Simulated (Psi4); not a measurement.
# CH2NSn (SMILES N#[C][SnH2]): a chain of runs

Wanted: a geometry optimisation (doublet CH2NSn, UPBE0/def2-TZVPD), then a single-point energy (singlet CH2NSn+, PBE0/def2-TZVPD), then a geometry optimisation (singlet CH2NSn+, PBE0/def2-TZVPD), then the energy (singlet CH2NSn−, PBE0/def2-TZVPD), then a structure relaxation (singlet CH2NSn−, PBE0/def2-TZVPD) of CH2NSn. 

The calculation is run with Psi4 1.11.

**1. The structure to begin with**

CH2NSn: 5 atoms, total charge 0, spin state doublet. As SMILES, `N#[C][SnH2]`. Geometry: relaxed at PBE0-D4/def2-TZVP. The run starts from this shape.

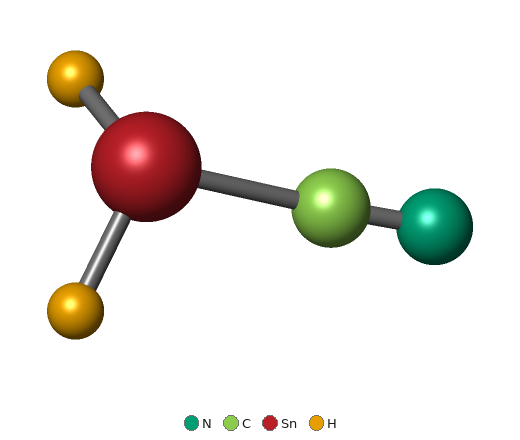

The structure, seen from a chosen angle (nitrogen teal, carbon green, tin red, hydrogen amber).

**2. A geometry optimisation at UPBE0/def2-TZVPD (density fitting, core potential) (run 1)**

Input file job.dat:

```
memory 1.6 GB

molecule mol {
  0 2
  N      0.833800    -1.535700     1.665600
  C      0.506000    -0.851500     0.796000
  Sn     0.009600     0.331100    -0.886300
  H     -1.648500     0.038200    -1.184000
  H      0.349000     1.944400    -0.432600
  symmetry c1
}

set basis def2-TZVPD
set reference uks

optimize("pbe0")
print_variables()
```

Command:

```
$ psi4 -i job.dat -o job.out -n 1
```

job.out:

```text
Psi4 1.11 release

gradient() will perform analytic gradient computation.

   => Loading Basis Set <=

    Name: DEF2-TZVPD
    Role: ORBITAL
    Keyword: BASIS

    !!!  WARNING: ECP capability is in beta. Please check occupations closely.  !!!

         ---------------------------------------------------------
                                   SCF
                              UKS Reference
                        1 Threads,   1525 MiB Core
         ---------------------------------------------------------

  ==> Geometry <==

    Molecular point group: c1
    Full point group: C1

    Geometry (in Angstrom), charge = 0, multiplicity = 2:

       Center              X                  Y                   Z               Mass
    ------------   -----------------  -----------------  -----------------  -----------------
         N            0.714890822491    -1.603136112050     2.172783488986    14.003074004430
         C            0.387090822491    -0.918936112050     1.303183488986    12.000000000000
         SN          -0.109309177509     0.263663887950    -0.379116511014   119.902201630000
         H           -1.767409177509    -0.029236112050    -0.676816511014     1.007825032230
         H            0.230090822491     1.876963887950     0.074583488986     1.007825032230

  Running in c1 symmetry.

  Rotational constants: A =      3.10841  B =      0.09820  C =      0.09661 [cm^-1]
  Rotational constants: A =  93187.79463  B =   2944.07152  C =   2896.33817 [MHz]
  Nuclear repulsion =   94.907877767547262

  Charge       = 0
  Multiplicity = 2
  Electrons    = 37
  Nalpha       = 19
  Nbeta        = 18

  ==> Algorithm <==

  SCF Algorithm Type is DF.
  DIIS enabled.
  MOM disabled.
  Fractional occupation disabled.
  Guess Type is SAD.
  Energy threshold   = 1.00e-08
  Density threshold  = 1.00e-08
  Integral threshold = 1.00e-12

  ==> Primary Basis <==

  Basis Set: DEF2-TZVPD
    Blend: DEF2-TZVPD
    Number of shells: 54
    Number of basis functions: 148
    Number of Cartesian functions: 170
    Spherical Harmonics?: true
    Max angular momentum: 3

  Core potential: DEF2-TZVPD
    Number of shells: 4
    Number of ECP primitives: 18
    Number of ECP core electrons: 28
    Max angular momentum: 3

  ==> DFT Potential <==

   => LibXC <=

    Version 7.1.2

   => Composite Functional: PBE0 <=

    PBE0 Hyb-GGA Exchange-Correlation Functional

    Deriv               =              1
    GGA                 =           TRUE
    Meta                =          FALSE

    Exchange Hybrid     =           TRUE
    MP2 Hybrid          =          FALSE

   => Exchange Functionals <=

    0.7500   Perdew, Burke & Ernzerhof

   => Exact (HF) Exchange <=

    0.2500               HF

   => Correlation Functionals <=

    1.0000   Perdew, Burke & Ernzerhof

   => LibXC Density Thresholds  <==

    XC_HYB_GGA_XC_PBEH:  1.00E-15

   => Molecular Quadrature <=

    Radial Scheme          =       TREUTLER
    Pruning Scheme         =           NONE
    Nuclear Scheme         =       TREUTLER

    Blocking Scheme        =         OCTREE
    BS radius alpha        =              1
    Pruning alpha          =              1
    Radial Points          =             75
    Spherical Points       =            302
    Total Points           =         109891
    Total Blocks           =            879
    Max Points             =            256
    Max Functions          =            146
    Weights Tolerance      =       1.00E-15

   => Loading Basis Set <=

    Name: (DEF2-TZVPD AUX)
    Role: JKFIT
    Keyword: DF_BASIS_SCF

  ==> Integral Setup <==

  DFHelper Memory: AOs need 0.072 GiB; user supplied 0.734 GiB.
  SCF_SUBTYPE=INCORE selected. In-core MEM_DF algorithm will be used.
  Using in-core AOs.

  ==> MemDFJK: Density-Fitted J/K Matrices <==

    J tasked:                   Yes
    K tasked:                   Yes
    wK tasked:                   No
    Memory [MiB]:               751
    Algorithm:                 Core
    Schwarz Cutoff:           1E-12
    Mask sparsity (%):       1.7348
    Fitting Condition:        1E-10

   => Auxiliary Basis Set <=

  Basis Set: (DEF2-TZVPD AUX)
    Blend: DEF2-UNIVERSAL-JKFIT
    Number of shells: 108
    Number of basis functions: 406
    Number of Cartesian functions: 531
    Spherical Harmonics?: true
    Max angular momentum: 5

  Cached 100.0% of DFT collocation blocks in 0.384 [GiB].

  Minimum eigenvalue in the overlap matrix is 9.2546974252E-05.
  Reciprocal condition number of the overlap matrix is 1.2328817112E-05.
    Using symmetric orthogonalization.

  ==> Pre-Iterations <==

  SCF Guess: Superposition of Atomic Densities via on-the-fly atomic UHF (no occupation information).

   -------------------------
    Irrep   Nso     Nmo
   -------------------------
     A        148     148
   -------------------------
    Total     148     148
   -------------------------

  ==> Iterations <==

                           Total Energy        Delta E     RMS |[F,P]|

[... 1 line left out ...]
   @DF-UKS iter   1:  -307.94534390653894   -1.30263e+00   5.18858e-03 ADIIS/DIIS
[... 1 line left out ...]
   @DF-UKS iter   3:  -308.18748263025674   -2.57119e-01   1.89760e-03 ADIIS/DIIS
[... 1 line left out ...]
   @DF-UKS iter   5:  -308.22052389253270   -2.73690e-03   1.17598e-04 ADIIS/DIIS
[... 1 line left out ...]
   @DF-UKS iter   7:  -308.22066124514868   -3.44500e-06   6.02607e-06 DIIS
[... 1 line left out ...]
   @DF-UKS iter   9:  -308.22066203712529   -2.04948e-07   1.04872e-06 DIIS
[... 1 line left out ...]
   @DF-UKS iter  11:  -308.22066214021743   -1.77175e-08   2.14175e-07 DIIS
[... 1 line left out ...]
   @DF-UKS iter  13:  -308.22066214198378   -1.38186e-10   2.46439e-08 DIIS
[... 1 line left out ...]
   @DF-UKS iter  15:  -308.22066214201720   -4.77485e-12   5.71054e-09 DIIS
[... 9 lines left out ...]
   @Spin Contamination Metric:   2.508178352E-03
[... 1 line left out ...]
   @S^2 Observed:                7.525081784E-01
[... 1 line left out ...]
   @S   Observed:                5.000000000E-01
[... 47 lines left out ...]
  @DF-UKS Final Energy:  -308.22066214201720
[... 4 lines left out ...]
    One-Electron Energy =                -691.0553697830175679
[... 1 line left out ...]
    DFT Exchange-Correlation Energy =     -23.5484808747029355
[... 1 line left out ...]
    VV10 Nonlocal Energy =                  0.0000000000000000
[... 24 lines left out ...]
 Dipole X            :         -6.7814599            6.3960812           -0.3853787
[... 1 line left out ...]
 Dipole Z            :        -27.9812298           26.6182836           -1.3629462
[... 160 lines left out ...]
	                                 ==> Convergence Check <==
[... 6 lines left out ...]
	   Step    Total Energy     Delta E     Max Force     RMS Force      Max Disp      RMS Disp   ~
[... 35 lines left out ...]
    !!!  WARNING: ECP capability is in beta. Please check occupations closely.  !!!
[... 123 lines left out ...]
    !!!  WARNING: ECP capability is in beta. Please check occupations closely.  !!!
[... 52 lines left out ...]
   @DF-UKS iter   0:  -308.22033346305329   -3.08220e+02   1.84611e-05
[... 1 line left out ...]
   @DF-UKS iter   2:  -308.22066069003711    1.84200e-07   5.40594e-06 DIIS
[... 1 line left out ...]
   @DF-UKS iter   4:  -308.22066096471474   -4.44180e-09   1.77201e-07 DIIS
[... 1 line left out ...]
   @DF-UKS iter   6:  -308.22066096518375   -6.21299e-11   2.12665e-08 DIIS
[... 1 line left out ...]
   @DF-UKS iter   8:  -308.22066096520166   -6.08225e-12   5.02673e-09 DIIS
[... 9 lines left out ...]
   @Spin Contamination Metric:   2.506909044E-03
[... 1 line left out ...]
   @S^2 Observed:                7.525069090E-01
[... 1 line left out ...]
   @S   Observed:                5.000000000E-01
[... 47 lines left out ...]
  @DF-UKS Final Energy:  -308.22066096520166
[... 4 lines left out ...]
    One-Electron Energy =                -690.9915912775209108
[... 1 line left out ...]
    DFT Exchange-Correlation Energy =     -23.5480928555042546
[... 1 line left out ...]
    VV10 Nonlocal Energy =                  0.0000000000000000
[... 24 lines left out ...]
 Dipole X            :         -6.7992625            6.4121157           -0.3871469
[... 1 line left out ...]
 Dipole Z            :        -27.9743584           26.6120071           -1.3623513
[... 54 lines left out ...]
   => Auxiliary Basis Set <=

  Basis Set: (DEF2-TZVPD AUX)
    Blend: DEF2-UNIVERSAL-JKFIT
    Number of shells: 108
    Number of basis functions: 406
    Number of Cartesian functions: 531
    Spherical Harmonics?: true
    Max angular momentum: 5

  ==> DFT Potential <==

   => LibXC <=

    Version 7.1.2

   => Composite Functional: PBE0 <=

    PBE0 Hyb-GGA Exchange-Correlation Functional

    Deriv               =              1
    GGA                 =           TRUE
    Meta                =          FALSE

    Exchange Hybrid     =           TRUE
    MP2 Hybrid          =          FALSE

   => Exchange Functionals <=

    0.7500   Perdew, Burke & Ernzerhof

   => Exact (HF) Exchange <=

    0.2500               HF

   => Correlation Functionals <=

    1.0000   Perdew, Burke & Ernzerhof

   => LibXC Density Thresholds  <==

    XC_HYB_GGA_XC_PBEH:  1.00E-15

   => Molecular Quadrature <=

    Radial Scheme          =       TREUTLER
    Pruning Scheme         =           NONE
    Nuclear Scheme         =       TREUTLER

    Blocking Scheme        =         OCTREE
    BS radius alpha        =              1
    Pruning alpha          =              1
    Radial Points          =             75
    Spherical Points       =            302
    Total Points           =         109894
    Total Blocks           =            881
    Max Points             =            256
    Max Functions          =            146
    Weights Tolerance      =       1.00E-15

  -Total Gradient:
     Atom            X                  Y                   Z
    ------   -----------------  -----------------  -----------------
       1       -0.000016562473     0.000029285292     0.000018627232
       2        0.000059538968    -0.000100212043     0.000029562357
       3       -0.000013481317     0.000030558433    -0.000033646915
       4       -0.000051947851    -0.000009000162    -0.000021131200
       5        0.000016341320     0.000056152913     0.000005666033

	total time  =          2 seconds =       0.03 minutes

    			-----------------------------------------

    			 OPTKING 3.0: for geometry optimizations

    			        with contributions from

    			-----------------------------------------

	                            ===> Fragment 1 <==

	 Z (Atomic Numbers)          Masses                          Geom
	       7.000000            14.003074          1.35323701 -3.03208643  4.10545098
	       6.000000            12.000000          0.73283297 -1.73812463  2.46318813
	      50.000000            119.902202        -0.20697397  0.49870056 -0.71635723
	       1.000000             1.007825         -3.34053147 -0.05560663 -1.28297864
	       1.000000             1.007825          0.43641766  3.54900150  0.13755913

	 - Coordinate -           - BOHR/RAD -       - ANG/DEG -
	 R(1,2)           =         2.180886           1.154075
	 R(2,3)           =         3.999517           2.116453
	 R(3,4)           =         3.232259           1.710438
[... 5 lines of this table left out ...]
	 B(4,3,5)         =         1.983542         113.648588

	        --- Internal Coordinate Step in ANG or DEG, aJ/ANG or AJ/DEG ---
	-------------------------------------------------------------------------------
	           Coordinate      Previous         Force          Change          New
	           ----------      --------        ------          ------        ------
	               R(1,2)       1.15408        0.00005        0.00000       1.15408
	               R(2,3)       2.11645       -0.00076       -0.00029       2.11616
	               R(3,4)       1.71044       -0.00044       -0.00019       1.71025
[... 5 lines of this table left out ...]
	             B(4,3,5)     113.64859       -0.00000       -0.00908     113.63951
	-------------------------------------------------------------------------------

	                                 ==> Convergence Check <==

	Measures of convergence in internal coordinates in au.

	Criteria marked as inactive (o), active & met (*), and active & unmet ( ).

	----------------------------------------------------------------------------------------------
	   Step    Total Energy     Delta E     Max Force     RMS Force      Max Disp      RMS Disp
	----------------------------------------------------------------------------------------------
	  Convergence Criteria     1.00e-06 *    3.00e-04 *             o    1.20e-03 *             o
	----------------------------------------------------------------------------------------------
	     2    -308.22066097    1.18e-06      9.20e-05 *    5.61e-05 o    5.46e-04 *    2.88e-04 o  ~
	----------------------------------------------------------------------------------------------

Next Geometry in Ang
	Fragment 1 (Ang)

	    N   0.7159712428  -1.6043939987   2.1722911170
	    C   0.3876606707  -0.9195175930   1.3033527061
	   Sn  -0.1093996413   0.2638261565  -0.3791395130
	    H  -1.7674843428  -0.0294437094  -0.6786286863
	    H   0.2308360057   1.8777680840   0.0728886800

    Final optimized geometry and variables:
    Molecular point group: c1
    Full point group: C1

    Geometry (in Angstrom), charge = 0, multiplicity = 2:

    N            0.716102184902    -1.604511041505     2.172511100331
    C            0.387798506653    -0.919775942165     1.303463025647
    SN          -0.109525909503     0.263900972884    -0.379079921104
    H           -1.767733127364    -0.029425763343    -0.678923059595
    H            0.230942280412     1.878050713493     0.072793158504

  Variable Map:
  ----------------------------------------------------------------------------
  "CURRENT ENERGY"              =>    -308.220660965202
  "CURRENT REFERENCE ENERGY"    =>    -308.220660965202
  "DD SOLVATION ENERGY"         =>       0.000000000000
  "DFT FUNCTIONAL TOTAL ENERGY" =>    -308.220660965202
  "DFT TOTAL ENERGY"            =>    -308.220660965202
  "DFT VV10 ENERGY"             =>       0.000000000000
  "DFT XC ENERGY"               =>     -23.548092855504
  "GRID ELECTRONS ALPHA"        =>      19.000000099703
  "GRID ELECTRONS BETA"         =>      18.000000735542
  "GRID ELECTRONS TOTAL"        =>      37.000000835245
  "NUCLEAR REPULSION ENERGY"    =>      94.876031681660
  "ONE-ELECTRON ENERGY"         =>    -690.991591277521
  "OPTIMIZATION ITERATIONS"     =>       2.000000000000
  "PCM POLARIZATION ENERGY"     =>       0.000000000000
  "PE ENERGY"                   =>       0.000000000000
  "SCF ITERATION ENERGY"        =>    -308.220660965202
  "SCF ITERATIONS"              =>       8.000000000000
  "SCF TOTAL ENERGY"            =>    -308.220660965202
  "TWO-ELECTRON ENERGY"         =>     311.442991486163
  "XC GRID RADIAL POINTS"       =>      75.000000000000
  "XC GRID SPHERICAL POINTS"    =>     302.000000000000
  "XC GRID TOTAL POINTS"        =>  109894.000000000000

  Array Variable Map:
  ----------------------------------------------------------------------------
  "CURRENT DIPOLE"              =>      -0.387146890695 ... -1.362351308555 1 by 3
  "CURRENT GRADIENT"            =>      -0.000016562473 ... 0.000005666033 5 by 3
  "DFT TOTAL GRADIENT"          =>      -0.000016562473 ... 0.000005666033 5 by 3
  "SCF DIPOLE"                  =>      -0.387146890695 ... -1.362351308555 1 by 3
  "SCF TOTAL ENERGIES"          =>    -308.220333463053 ... -308.220660965202 1 by 9
  "SCF TOTAL GRADIENT"          =>      -0.000016562473 ... 0.000005666033 5 by 3

    Psi4 run time: 0:00:21.21
```

Standard output:

```text
Optimizer: Optimization complete!
```

It took 23 s on 1 thread of Intel Xeon 6975P-C (Granite Rapids), shared host; peak memory 0.73 GiB.

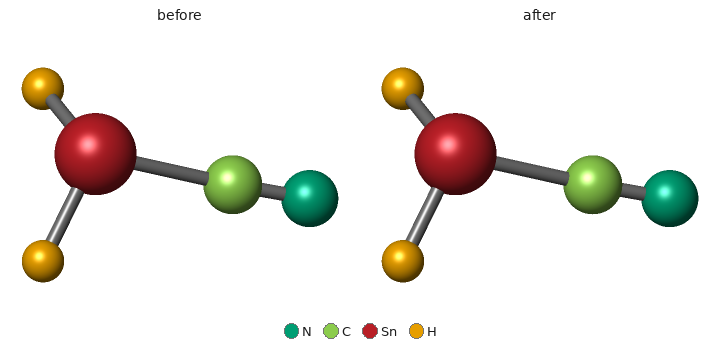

Before and after, at one scale.

After the run. Bond lengths: N1–C2 1.154 Å, C2–Sn3 2.116 Å, Sn3–H4 1.710 Å, Sn3–H5 1.710 Å. Angles: N1–C2–Sn3 175.8°, C2–Sn3–H4 105.7°, C2–Sn3–H5 105.7°, H4–Sn3–H5 113.6°.

**3. The singlet cation: a single-point energy at PBE0/def2-TZVPD (density fitting, core potential) (run 2)**

Input file ch2nsn.xyz:

```xyz
5
CH2NSn
N      0.835011    -1.537075     1.665328
C      0.506708    -0.852340     0.796280
Sn     0.009383     0.331337    -0.886263
H     -1.648824     0.038010    -1.186107
H      0.349851     1.945487    -0.434390
```

Input file job.py:

```python
import psi4

psi4.set_memory('1600 MB')
psi4.set_num_threads(1)
psi4.core.set_output_file('ch2nsn.out', False)

with open('ch2nsn.xyz') as f:
    atoms = ''.join(f.readlines()[2:])
geom = psi4.geometry('1 1\n' + atoms + 'symmetry c1')

psi4.set_options(dict(basis='def2-TZVPD'))

energy_value = psi4.energy("PBE0", molecule=geom)
print('E =', round(energy_value, 9))
```

Command:

```
$ python job.py
```

ch2nsn.out (excerpt; [...] marks lines left out):

```text
[...]
    !!!  WARNING: ECP capability is in beta. Please check occupations closely.  !!!
[...]
  Running in c1 symmetry.
[...]
  Nuclear repulsion =   94.876032429882073
[...]
  Multiplicity = 1
[...]
  Nalpha       = 18
  Nbeta        = 18
[...]
    Number of basis functions: 148
[...]
   @DF-RKS iter   1:  -307.69411214814983   -1.05592e+00   4.53627e-03 DIIS/ADIIS
[...]
   @DF-RKS iter   9:  -307.88257730061957   -1.35169e-07   9.54966e-07 DIIS
[...]
  @DF-RKS Final Energy:  -307.88257730061957
   => Energetics <=
    Nuclear Repulsion Energy =             94.8760324298820734
    One-Electron Energy =                -681.9161904432307892
    Two-Electron Energy =                 302.4862404639271176
    DFT Exchange-Correlation Energy =     -23.3286597511980176
    Empirical Dispersion Energy =           0.0000000000000000
    VV10 Nonlocal Energy =                  0.0000000000000000
    Total Energy =                       -307.8825773006195732
[...]
```

The script printed:

```text
E = -307.882577301
```

Wall time 6 s (1 thread of Intel Xeon 6975P-C (Granite Rapids), shared host); peak memory 0.66 GiB.

(Part 1 of 3 ends here.)
